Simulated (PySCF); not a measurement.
X-ray absorption calculation of C2H5NO

System: C2H5NO ((E)-acetaldoxime).
Method: core-valence-separated TDA BHandHLYP/aug-pcX-1 H:pcseg-1, K edges, non-relativistic, gas phase (PySCF 2.14.0).

The geometry comes from this level: PBE0-D3(BJ)/def2-SVP.

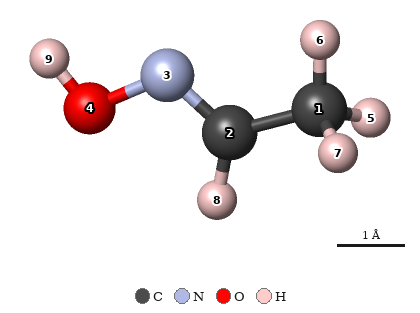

Fig. 1: The structure (ball-and-stick view, seen at a tilt; atoms are numbered from 1 in the order of the input). Bond lengths as drawn: C–C 1.49 Å, C–H 1.10 Å, C–N 1.27 Å, H–O 0.96 Å and N–O 1.37 Å.

### Input
```
{"job": {"kind": "xas", "xc": "BHandHLYP", "basis": {"default": "aug-pcX-1", "H": "pcseg-1"}}, "charge": 0, "multiplicity": 1}
C     -1.312672     0.028711    -0.094514
C      0.034520    -0.185338    -0.686364
N      1.071475     0.271104    -0.108807
O      2.221308    -0.014877    -0.795124
H     -1.809738    -0.933172     0.112158
H     -1.228643     0.595184     0.842697
H     -1.964234     0.583030    -0.789729
H      0.136376    -0.742203    -1.632341
H      2.909108     0.380477    -0.249927
```

The first line tells a small driver script what to run in PySCF; the rest is the geometry in Å.

Hardware: 1 CPU thread, shared host.

Command:
```bash
OMP_NUM_THREADS=1 python <driver script> task.json out
```

### Output
```
coarse grid: 7424 points
cycle   1  E = -208.9118816919  dE =  4.392e-01  |g| = 4.752e-01  |ddm| = 3.200e+00
cycle   2  E = -208.9119500994  dE = -6.841e-05  |g| = 5.090e-01  |ddm| = 7.077e-01
cycle   3  E = -208.9547664967  dE = -4.282e-02  |g| = 7.351e-02  |ddm| = 3.790e-01
cycle   4  E = -208.9557365510  dE = -9.701e-04  |g| = 1.831e-02  |ddm| = 7.046e-02
cycle   5  E = -208.9558117443  dE = -7.519e-05  |g| = 6.671e-03  |ddm| = 2.574e-02
cycle   6  E = -208.9558222109  dE = -1.047e-05  |g| = 2.993e-03  |ddm| = 6.498e-03
cycle   7  E = -208.9558240106  dE = -1.800e-06  |g| = 6.551e-04  |ddm| = 3.145e-03
final grid: 71480 points
cycle   8  E = -208.9856680539  dE = -4.858e-05  |g| = 2.725e-03  |ddm| = 1.870e-02
cycle   9  E = -208.9856683051  dE = -2.512e-07  |g| = 2.303e-03  |ddm| = 3.902e-03
cycle  10  E = -208.9856693614  dE = -1.056e-06  |g| = 5.179e-04  |ddm| = 1.937e-03
cycle  11  E = -208.9856694037  dE = -4.223e-08  |g| = 2.525e-04  |ddm| = 5.557e-04
cycle  12  E = -208.9856694172  dE = -1.357e-08  |g| = 1.783e-05  |ddm| = 1.901e-04
cycle  13  E = -208.9856694173  dE = -9.175e-11  |g| = 1.819e-05  |ddm| = 3.238e-05
```

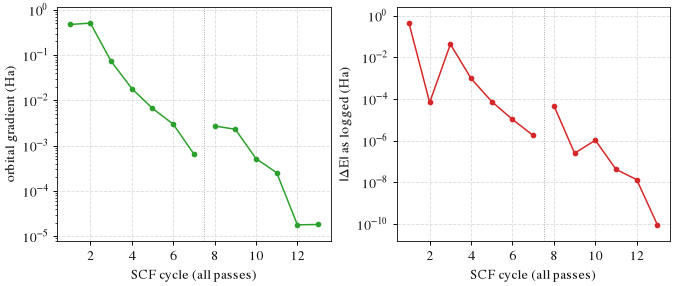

Fig. 2: Convergence of the self-consistent field: orbital gradient and size of the energy change against the SCF cycle. The dotted line marks the change from a coarse to the final integration grid. The first 7 cycles use a coarse grid, the final grid takes over at cycle 8, and the field converges after 13 cycles in all.

```
converged SCF energy = -208.9856694173

C K edge
   eV          f      from atoms
  283.100   0.06507   C1
  285.569   0.00044   C0
  285.740   0.00889   C0
  286.460   0.03389   C0
  286.522   0.02481   C0
  286.913   0.02352   C1
  287.187   0.00630   C0
  287.569   0.00623   C0
  287.808   0.00136   C1
  287.856   0.00083   C1
  288.010   0.00273   C0
  288.335   0.00350   C1

N K edge
   eV          f      from atoms
  397.674   0.06463   N2
  400.982   0.05523   N2
  402.485   0.00591   N2
  403.247   0.00021   N2
  403.372   0.00854   N2
  403.695   0.00063   N2
  404.204   0.00379   N2
  404.485   0.00730   N2

O K edge
   eV          f      from atoms
  533.177   0.02017   O3
  533.688   0.00890   O3
  533.875   0.05904   O3
  535.547   0.00628   O3
  536.203   0.00651   O3
  536.209   0.00346   O3
  536.618   0.00475   O3
  536.919   0.00612   O3
```

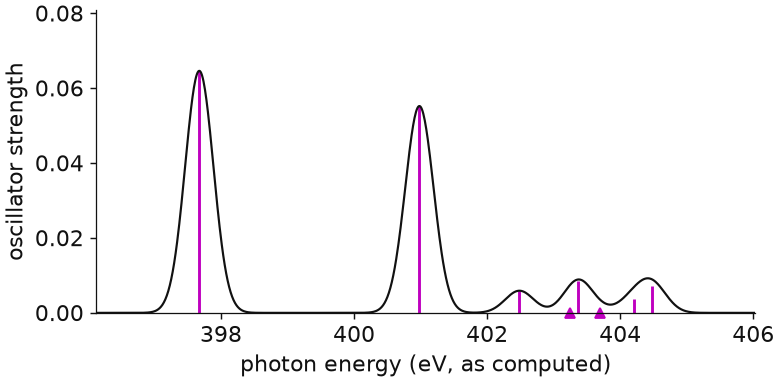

Fig. 3: Core excitations at the N K edge, with a Gaussian envelope of 0.5 eV full width. The first lies at 397.67 eV, the strongest at 397.67 eV (f = 0.065).

### Results in brief

- outcome: converged
- total energy: −208.985669 hartree
- HOMO: −8.63 eV
- LUMO: 0.85 eV
- dipole moment: 0.82 D
- wall time: 12 s
- peak memory: 0.59 GiB

Hardware: one thread of Arm Neoverse N1. The machine was shared with other jobs.
